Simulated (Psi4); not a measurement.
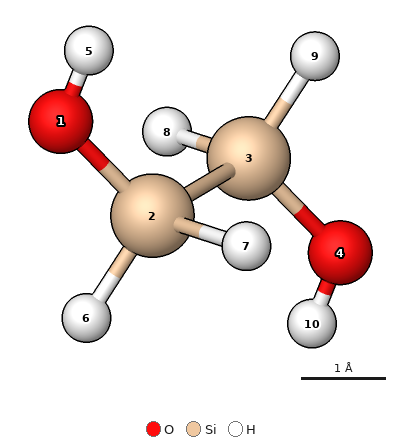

*The structure (ball-and-stick view, seen at a tilt; atoms are numbered from 1 in the order of the input).*

Bond lengths as drawn: H–O 0.96 Å, H–Si 1.49 to 1.72 Å, O–Si 1.66 Å and Si–Si 2.36 Å.

# Si2H6O2: single-point calculation

The run: single-point calculation of Si2H6O2, SMILES O[SiH2][SiH2]O. Method and program: M06-2X/def2-SVP, RKS (Psi4 1.11).

Log
```
Psi4 1.11 release

   => Loading Basis Set <=

    Name: DEF2-SVP
    Role: ORBITAL
    Keyword: BASIS

         ---------------------------------------------------------
                                   SCF
                              RKS Reference
                        1 Threads,   1525 MiB Core
         ---------------------------------------------------------

  ==> Geometry <==

    Molecular point group: c1
    Full point group: C1

    Geometry (in Angstrom), charge = 0, multiplicity = 1:

       Center              X                  Y                   Z               Mass
    ------------   -----------------  -----------------  -----------------  -----------------
         O           -1.008053614095     1.880884310156     1.022584729086    15.994914619570
         SI           0.129546385905     0.679184310156     0.953284729086    27.976926534650
         SI          -0.133353614095    -0.680415689844    -0.954115270914    27.976926534650
         O            1.002446385905    -1.883815689844    -1.021315270914    15.994914619570
         H           -0.998053614095     2.538684310156     0.326384729086     1.007825032230
         H           -0.063853614095    -0.119715689844     2.192684729086     1.007825032230
         H            1.721146385905     1.323984310156     0.983884729086     1.007825032230
         H           -1.518253614095    -1.238815689844    -0.981915270914     1.007825032230
         H            0.062746385905     0.117484310156    -2.193715270914     1.007825032230
         H            0.990946385905    -2.540915689844    -0.324415270914     1.007825032230

  Running in c1 symmetry.

  Rotational constants: A =      0.38549  B =      0.06587  C =      0.05916 [cm^-1]
  Rotational constants: A =  11556.61807  B =   1974.60464  C =   1773.54650 [MHz]
  Nuclear repulsion =  220.964817100421214

  Charge       = 0
  Multiplicity = 1
  Electrons    = 50
  Nalpha       = 25
  Nbeta        = 25

  ==> Algorithm <==

  SCF Algorithm Type is DF.
  DIIS enabled.
  MOM disabled.
  Fractional occupation disabled.
  Guess Type is SAD.
  Energy threshold   = 1.00e-06
  Density threshold  = 1.00e-06
  Integral threshold = 1.00e-12

  ==> Primary Basis <==

  Basis Set: DEF2-SVP
    Blend: DEF2-SVP
    Number of shells: 46
    Number of basis functions: 94
    Number of Cartesian functions: 98
    Spherical Harmonics?: true
    Max angular momentum: 2

  ==> DFT Potential <==

   => LibXC <=

    Version 7.1.2

   => Composite Functional: M06-2X <=

    Deriv               =              1
    GGA                 =           TRUE
    Meta                =           TRUE

    Exchange Hybrid     =           TRUE
    MP2 Hybrid          =          FALSE

   => Exchange Functionals <=

    1.0000   XC_HYB_MGGA_X_M06_2X

   => Exact (HF) Exchange <=

    0.5400               HF

   => Correlation Functionals <=

    1.0000   XC_MGGA_C_M06_2X

   => LibXC Density Thresholds  <==

    XC_MGGA_C_M06_2X:  1.00E-12
    XC_HYB_MGGA_X_M06_2X:  1.00E-15

   => Molecular Quadrature <=

    Radial Scheme          =       TREUTLER
    Pruning Scheme         =           NONE
    Nuclear Scheme         =       TREUTLER

    Blocking Scheme        =         OCTREE
    BS radius alpha        =              1
    Pruning alpha          =              1
    Radial Points          =             75
    Spherical Points       =            302
    Total Points           =         215866
    Total Blocks           =           1655
    Max Points             =            256
    Max Functions          =             91
    Weights Tolerance      =       1.00E-15

   => Loading Basis Set <=

    Name: (DEF2-SVP AUX)
    Role: JKFIT
    Keyword: DF_BASIS_SCF

  ==> Integral Setup <==

  DFHelper Memory: AOs need 0.036 GiB; user supplied 0.076 GiB.
  SCF_SUBTYPE=INCORE selected. In-core MEM_DF algorithm will be used.
  Using in-core AOs.

  ==> MemDFJK: Density-Fitted J/K Matrices <==

    J tasked:                   Yes
    K tasked:                   Yes
    wK tasked:                   No
    Memory [MiB]:                77
    Algorithm:                 Core
    Schwarz Cutoff:           1E-12
    Mask sparsity (%):       5.4097
    Fitting Condition:        1E-10

   => Auxiliary Basis Set <=

  Basis Set: (DEF2-SVP AUX)
    Blend: DEF2-UNIVERSAL-JKFIT
    Number of shells: 162
    Number of basis functions: 518
    Number of Cartesian functions: 616
    Spherical Harmonics?: true
    Max angular momentum: 4

  Cached 100.0% of DFT collocation blocks in 1.042 [GiB].

  Minimum eigenvalue in the overlap matrix is 6.3621255365E-03.
  Reciprocal condition number of the overlap matrix is 1.4190876238E-03.
    Using symmetric orthogonalization.

  ==> Pre-Iterations <==

  SCF Guess: Superposition of Atomic Densities via on-the-fly atomic UHF (no occupation information).

   -------------------------
    Irrep   Nso     Nmo
   -------------------------
     A         94      94
   -------------------------
    Total      94      94
   -------------------------

  ==> Iterations <==

                           Total Energy        Delta E     RMS |[F,P]|

   @DF-RKS iter SAD:  -731.91948478462268   -7.31919e+02   0.00000e+00
   @DF-RKS iter   1:  -732.49223518474355   -5.72750e-01   7.43038e-03 ADIIS/DIIS
   @DF-RKS iter   2:  -732.42449850782418    6.77367e-02   8.92753e-03 ADIIS/DIIS
   @DF-RKS iter   3:  -732.68403966655706   -2.59541e-01   4.59449e-04 ADIIS/DIIS
   @DF-RKS iter   4:  -732.68505637844373   -1.01671e-03   1.27075e-04 ADIIS/DIIS
   @DF-RKS iter   5:  -732.68515279532562   -9.64169e-05   3.43628e-05 DIIS
   @DF-RKS iter   6:  -732.68515657372666   -3.77840e-06   1.74571e-05 DIIS
   @DF-RKS iter   7:  -732.68515763631922   -1.06259e-06   2.16844e-06 DIIS
   @DF-RKS iter   8:  -732.68515766407063   -2.77514e-08   3.84500e-07 DIIS
  Energy and wave function converged.

  ==> Post-Iterations <==

   Electrons on quadrature grid:
      Ntotal   =   49.9999850421 ; deviation = -1.496e-05

    Orbital Energies [Eh]
    ---------------------

    Doubly Occupied:

       1A    -67.041248     2A    -67.030350     3A    -19.637600
       4A    -19.634581     5A     -5.577429     6A     -5.569680
       7A     -3.890648     8A     -3.889247     9A     -3.889015
      10A     -3.882864    11A     -3.881445    12A     -3.881249
      13A     -1.110905    14A     -1.108461    15A     -0.658371
      16A     -0.633159    17A     -0.550126    18A     -0.507513
      19A     -0.464715    20A     -0.450622    21A     -0.444551
      22A     -0.432683    23A     -0.385421    24A     -0.367538
      25A     -0.313361

    Virtual:

      26A      0.007784    27A      0.054207    28A      0.089083
      29A      0.099320    30A      0.113914    31A      0.128131
      32A      0.144474    33A      0.156925    34A      0.165915
      35A      0.261297    36A      0.310326    37A      0.338797
      38A      0.350830    39A      0.407040    40A      0.425042
      41A      0.454133    42A      0.482724    43A      0.507815
      44A      0.516917    45A      0.538272    46A      0.553297
      47A      0.573644    48A      0.592091    49A      0.606339
      50A      0.663514    51A      0.702811    52A      0.715900
      53A      0.731320    54A      0.842836    55A      0.915990
      56A      0.922261    57A      0.976481    58A      1.019089
      59A      1.094369    60A      1.099853    61A      1.113918
      62A      1.121120    63A      1.210009    64A      1.225802
      65A      1.297311    66A      1.316828    67A      1.484887
      68A      1.499239    69A      1.515305    70A      1.551224
      71A      1.582936    72A      1.617254    73A      1.649633
      74A      1.673158    75A      1.701064    76A      1.748851
      77A      1.769615    78A      1.785311    79A      1.908842
      80A      2.046419    81A      2.121232    82A      2.181015
      83A      2.292539    84A      2.299195    85A      2.761559
      86A      2.789834    87A      2.933156    88A      2.944819
      89A      3.019797    90A      3.024731    91A      3.184522
      92A      3.209098    93A      3.714511    94A      3.726454

    Final Occupation by Irrep:
              A
    DOCC [    25 ]
    NA   [    25 ]
    NB   [    25 ]

  @DF-RKS Final Energy:  -732.68515766407063

   => Energetics <=

    Nuclear Repulsion Energy =            220.9648171004212145
    One-Electron Energy =               -1453.0533196901087649
    Two-Electron Energy =                 528.5697247012869866
    DFT Exchange-Correlation Energy =     -29.1663797756700696
    Empirical Dispersion Energy =           0.0000000000000000
    VV10 Nonlocal Energy =                  0.0000000000000000
    Total Energy =                       -732.6851576640706298

Computation Completed

Properties will be evaluated at   0.000000,   0.000000,   0.000000 [a0]

Properties computed using the SCF density matrix

 Multipole Moments:

 ------------------------------------------------------------------------------------
     Multipole            Electronic (a.u.)      Nuclear  (a.u.)        Total (a.u.)
 ------------------------------------------------------------------------------------

 L = 1.  Multiply by 2.5417464519 to convert [e a0] to [Debye]
 Dipole X            :         -0.3315767            0.1823950           -0.1491817
 Dipole Y            :         -0.1499496            0.0756184           -0.0743312
 Dipole Z            :         -0.0307453            0.0027145           -0.0280308
 Magnitude           :                                                    0.1690149

 ------------------------------------------------------------------------------------

	total time  =         12 seconds =       0.20 minutes
```

Standard output
```
E = -732.685157664
CURRENT ENERGY                                   -732.6851576641
CURRENT REFERENCE ENERGY                         -732.6851576641
DD SOLVATION ENERGY                                 0.0000000000
DFT FUNCTIONAL TOTAL ENERGY                      -732.6851576641
DFT TOTAL ENERGY                                 -732.6851576641
DFT VV10 ENERGY                                     0.0000000000
DFT XC ENERGY                                     -29.1663797757
GRID ELECTRONS ALPHA                               24.9999925211
GRID ELECTRONS BETA                                24.9999925211
GRID ELECTRONS TOTAL                               49.9999850421
NUCLEAR REPULSION ENERGY                          220.9648171004
ONE-ELECTRON ENERGY                             -1453.0533196901
PCM POLARIZATION ENERGY                             0.0000000000
PE ENERGY                                           0.0000000000
SCF ITERATION ENERGY                             -732.6851576641
SCF ITERATIONS                                      8.0000000000
SCF TOTAL ENERGY                                 -732.6851576641
TWO-ELECTRON ENERGY                               528.5697247013
XC GRID RADIAL POINTS                              75.0000000000
XC GRID SPHERICAL POINTS                          302.0000000000
XC GRID TOTAL POINTS                           215866.0000000000
```

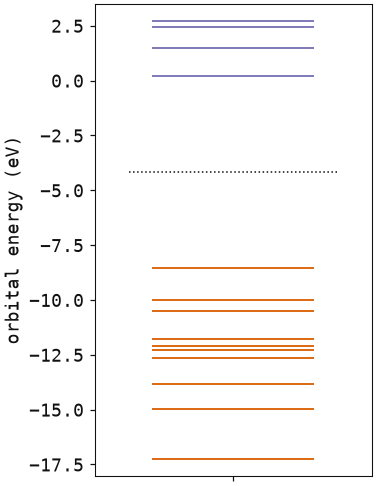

*Orbital energies near the frontier; the dotted line parts filled from empty levels, and levels within 0.02 eV of each other stand side by side.*

Highest filled −8.53 eV, lowest empty 0.21 eV, 8.74 eV apart.

This output came from the following input.

Input file (job.py)
```python
import psi4
from rdkit import Chem

psi4.set_memory(1600000000)
psi4.set_num_threads(1)
psi4.set_output_file('psi4.out', False)

rd = Chem.SDMolSupplier('h6o2si2.sdf', removeHs=False, sanitize=False)[0]
xyz = rd.GetConformer().GetPositions()
atoms = '\n'.join(f'{a.GetSymbol()} {x:.4f} {y:.4f} {z:.4f}' for a, (x, y, z) in zip(rd.GetAtoms(), xyz))
geom = psi4.geometry('0 1\n' + atoms + '\nsymmetry c1')

options = {'reference': 'rks'}
psi4.set_options(options)

e, wfn = psi4.energy("m06-2x/def2-SVP", molecule=geom, return_wfn=True)
print('E =', round(e, 9))
for k, v in sorted(psi4.core.scalar_variables().items()):
    print(f'{k:45s} {v:18.10f}')
```

File h6o2si2.sdf
```

     RDKit          3D

 10  9  0  0  0  0  0  0  0  0999 V2000
   -1.2309    1.8036    1.0250 O   0  0  0  0  0  0  0  0  0  0  0  0
   -0.0933    0.6019    0.9557 Si  0  0  0  0  0  4  0  0  0  0  0  0
   -0.3562   -0.7577   -0.9517 Si  0  0  0  0  0  4  0  0  0  0  0  0
    0.7796   -1.9611   -1.0189 O   0  0  0  0  0  0  0  0  0  0  0  0
   -1.2209    2.4614    0.3288 H   0  0  0  0  0  0  0  0  0  0  0  0
   -0.2867   -0.1970    2.1951 H   0  0  0  0  0  0  0  0  0  0  0  0
    1.4983    1.2467    0.9863 H   0  0  0  0  0  0  0  0  0  0  0  0
   -1.7411   -1.3161   -0.9795 H   0  0  0  0  0  0  0  0  0  0  0  0
   -0.1601    0.0402   -2.1913 H   0  0  0  0  0  0  0  0  0  0  0  0
    0.7681   -2.6182   -0.3220 H   0  0  0  0  0  0  0  0  0  0  0  0
  2  1  1  0
  3  2  1  0
  4  3  1  0
  5  1  1  0
  6  2  1  0
  7  2  1  0
  8  3  1  0
  9  3  1  0
 10  4  1  0
M  END
$$$$
```

Launched with:
```bash
python job.py
```

Key numbers

```csv
quantity,value
outcome,converged
total energy,−732.685158 hartree
basis functions,94
HOMO,−8.53 eV
LUMO,0.21 eV
dipole moment,0.43 D
hardware,"1 thread of Intel Xeon @ 2.50GHz (Skylake/Cascade Lake), 96 GiB of memory available, shared host"
wall time,14 s
peak memory,1.4 GiB
```
